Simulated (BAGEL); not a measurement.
# CH5ClSSi (SMILES C[SiH](S)Cl) at HF/def2-SVP (density fitting with qzvpp-jkfit)

Aim: the energy change on altering one bond length of CH5ClSSi at HF/def2-SVP (density fitting with qzvpp-jkfit), from 2 runs. 

The results are computed with BAGEL 1.2.2.

1 further run of the same task is left out (set aside as unsound or not needed). Runs told in other sessions of the task aren't counted.

### 1 Starting point

The species is CH5ClSSi (9 atoms), meant as a singlet with charge 0. SMILES: `C[SiH](S)Cl`. The coordinates come from a PBE0-D4/def2-TZVP relaxation. This is one conformer, not always the lowest.

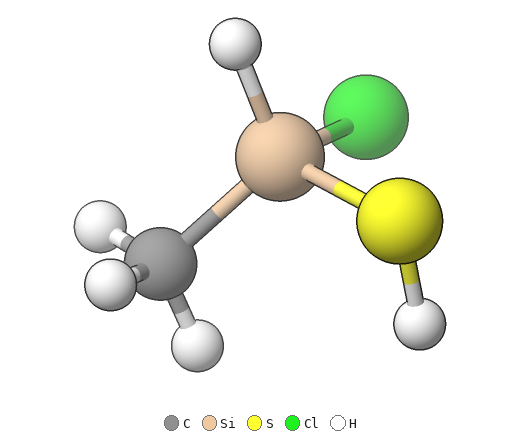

Viewed from a chosen angle; carbon grey, silicon light orange, sulfur yellow, chlorine green, hydrogen white.

### 2 A single-point energy at HF/def2-SVP (density fitting with qzvpp-jkfit)

Input file calc.json:

```json
{ "bagel" : [

{
  "title" : "molecule",
  "basis" : "svp",
  "df_basis" : "qzvpp-jkfit",
  "angstrom" : "true",
  "geometry" : [
    { "atom" : "C", "xyz" : [   -0.274200,    1.016100,   -0.538000 ] },
    { "atom" : "Si", "xyz" : [    0.059000,   -0.772900,   -0.179600 ] },
    { "atom" : "S", "xyz" : [    1.538300,   -1.045300,    1.324800 ] },
    { "atom" : "Cl", "xyz" : [   -1.729000,   -1.652100,    0.352100 ] },
    { "atom" : "H", "xyz" : [    0.644700,    1.511900,   -0.858200 ] },
    { "atom" : "H", "xyz" : [   -0.651800,    1.523200,    0.352700 ] },
    { "atom" : "H", "xyz" : [   -1.023000,    1.110000,   -1.327900 ] },
    { "atom" : "H", "xyz" : [    0.585300,   -1.511200,   -1.349400 ] },
    { "atom" : "H", "xyz" : [    0.939300,   -0.226000,    2.206500 ] }
  ]
},
{
  "title" : "hf"
},
{
  "title" : "print",
  "file" : "orbitals.molden",
  "orbitals" : "true"
}

]}
```

Started as:

```bash
$ BAGEL_NUM_THREADS=1 BAGEL calc.json > calc.out
```

Log:

```text
* using 1 threads per process

  ===============================================================
  ===============================================================

  *** Geometry ***

  { "atom" : "C", "xyz" : [     -0.518163,      1.920151,     -1.016673 ] },
  { "atom" : "Si", "xyz" : [      0.111494,     -1.460569,     -0.339395 ] },
  { "atom" : "S", "xyz" : [      2.906966,     -1.975331,      2.503509 ] },
  { "atom" : "Cl", "xyz" : [     -3.267336,     -3.122017,      0.665373 ] },
  { "atom" : "H", "xyz" : [      1.218306,      2.857077,     -1.621763 ] },
  { "atom" : "H", "xyz" : [     -1.231723,      2.878431,      0.666506 ] },
  { "atom" : "H", "xyz" : [     -1.933190,      2.097596,     -2.509367 ] },
  { "atom" : "H", "xyz" : [      1.106057,     -2.855754,     -2.549996 ] },
  { "atom" : "H", "xyz" : [      1.775020,     -0.427078,      4.169681 ] },

  Number of auxiliary basis functions:      549

  Since a DF basis is specified, we compute 2- and 3-index integrals:
    o Being stored without compression. Storage requirement is 0.038 GB

  Number of basis functions:       93
  Number of electrons      :       58

    * METHOD: MOLECULE                             0.28

  *** RHF ***

  === Nuclear Repulsion ===
   273.6981612377

      * DIIS with orbital gradients will be used.

  === RHF iteration (svp) ===
      0      -1186.33899741          0.01150733           0.10
      1      -1186.43240190          0.00470229           0.10
      2      -1186.44666168          0.00104395           0.10
      3      -1186.44776152          0.00013529           0.10
      4      -1186.44778382          0.00004203           0.10
      5      -1186.44778640          0.00000902           0.11
      6      -1186.44778653          0.00000241           0.10
      7      -1186.44778654          0.00000082           0.10
      8      -1186.44778654          0.00000021           0.10
      9      -1186.44778654          0.00000006           0.09
     10      -1186.44778654          0.00000002           0.10
     11      -1186.44778654          0.00000001           0.10
    * SCF iteration converged.

    * Permanent dipole moment:
           (   -0.060665,    -0.832286,     0.194021) a.u.

    * METHOD: HF                                   1.40

    * METHOD: PRINT                                0.02

  ===============================================================
```

Wall time 1.8 s (1 thread of Arm Neoverse V2, shared host); peak memory 0.15 GiB.

### 3 The distorted shape, same level

Input file hf.json:

```json
{ "bagel" : [

{
  "title" : "molecule",
  "basis" : "svp",
  "df_basis" : "qzvpp-jkfit",
  "angstrom" : true,
  "geometry" : [
    { "atom" : "C", "xyz" : [   -0.006019,    1.147970,   -0.617749 ] },
    { "atom" : "Si", "xyz" : [    0.327181,   -0.641030,   -0.259349 ] },
    { "atom" : "S", "xyz" : [    1.806481,   -0.913430,    1.245051 ] },
    { "atom" : "Cl", "xyz" : [   -1.729000,   -1.652100,    0.352100 ] },
    { "atom" : "H", "xyz" : [    0.912881,    1.643770,   -0.937949 ] },
    { "atom" : "H", "xyz" : [   -0.383619,    1.655070,    0.272951 ] },
    { "atom" : "H", "xyz" : [   -0.754819,    1.241870,   -1.407649 ] },
    { "atom" : "H", "xyz" : [    0.853481,   -1.379330,   -1.429149 ] },
    { "atom" : "H", "xyz" : [    1.207481,   -0.094130,    2.126751 ] }
  ]
},
{ "title" : "hf" },
{ "title" : "print", "file" : "orbitals.molden", "orbitals" : true }

]}
```

Started as:

```bash
$ BAGEL_NUM_THREADS=1 BAGEL hf.json > hf.out
```

Log:

```text
* using 1 threads per process

  ===============================================================
  ===============================================================

  *** Geometry ***

  { "atom" : "C", "xyz" : [     -0.011374,      2.169349,     -1.167376 ] },
  { "atom" : "Si", "xyz" : [      0.618282,     -1.211371,     -0.490099 ] },
  { "atom" : "S", "xyz" : [      3.413754,     -1.726133,      2.352805 ] },
  { "atom" : "Cl", "xyz" : [     -3.267336,     -3.122017,      0.665373 ] },
  { "atom" : "H", "xyz" : [      1.725095,      3.106275,     -1.772467 ] },
  { "atom" : "H", "xyz" : [     -0.724935,      3.127629,      0.515803 ] },
  { "atom" : "H", "xyz" : [     -1.426401,      2.346794,     -2.660071 ] },
  { "atom" : "H", "xyz" : [      1.612845,     -2.606556,     -2.700700 ] },
  { "atom" : "H", "xyz" : [      2.281808,     -0.177880,      4.018977 ] },

  Number of auxiliary basis functions:      549

  Since a DF basis is specified, we compute 2- and 3-index integrals:
    o Being stored without compression. Storage requirement is 0.038 GB

  Number of basis functions:       93
  Number of electrons      :       58

    * METHOD: MOLECULE                             0.27

  *** RHF ***

  === Nuclear Repulsion ===
   260.6652472278

      * DIIS with orbital gradients will be used.

  === RHF iteration (svp) ===
      0      -1186.30724927          0.01171506           0.11
      1      -1186.41038896          0.00487082           0.10
      2      -1186.42739974          0.00108756           0.10
      3      -1186.42864194          0.00016559           0.10
      4      -1186.42867378          0.00005375           0.10
      5      -1186.42867796          0.00001384           0.11
      6      -1186.42867828          0.00000451           0.11
      7      -1186.42867832          0.00000115           0.11
      8      -1186.42867832          0.00000029           0.11
      9      -1186.42867832          0.00000010           0.11
     10      -1186.42867832          0.00000003           0.10
     11      -1186.42867832          0.00000001           0.11
     12      -1186.42867832          0.00000000           0.11
    * SCF iteration converged.

    * Permanent dipole moment:
           (   -0.650559,    -1.146922,     0.306245) a.u.

    * METHOD: HF                                   1.59

    * METHOD: PRINT                                0.02

  ===============================================================
```

It took 2 s on 1 thread of Arm Neoverse V2, shared host; peak memory 0.15 GiB.

### 4 Results

Level: HF/def2-SVP (density fitting with qzvpp-jkfit).

| quantity | value |
| --- | --- |
| first shape: total energy | -1186.44779 Eh |
| first shape: dipole moment | 2.18 D |
| first shape: HOMO energy | -10.50 eV |
| first shape: LUMO energy | 4.14 eV |
| first shape: HOMO–LUMO gap | 14.63 eV |
| distorted shape: total energy | -1186.42868 Eh |
| distorted shape: dipole moment | 3.44 D |
| distorted shape: HOMO energy | -10.73 eV |
| distorted shape: LUMO energy | 3.07 eV |
| distorted shape: HOMO–LUMO gap | 13.80 eV |
| energy change with the Si2–Cl4 bond stretched from 2.062 to 2.372 Å | 0.520 eV |

What this shows: With the Si2–Cl4 bond stretched from 2.062 to 2.372 Å the energy rises by 0.52 eV (50.2 kJ/mol). The first shape isn't relaxed at this level, so the change isn't measured from a minimum.
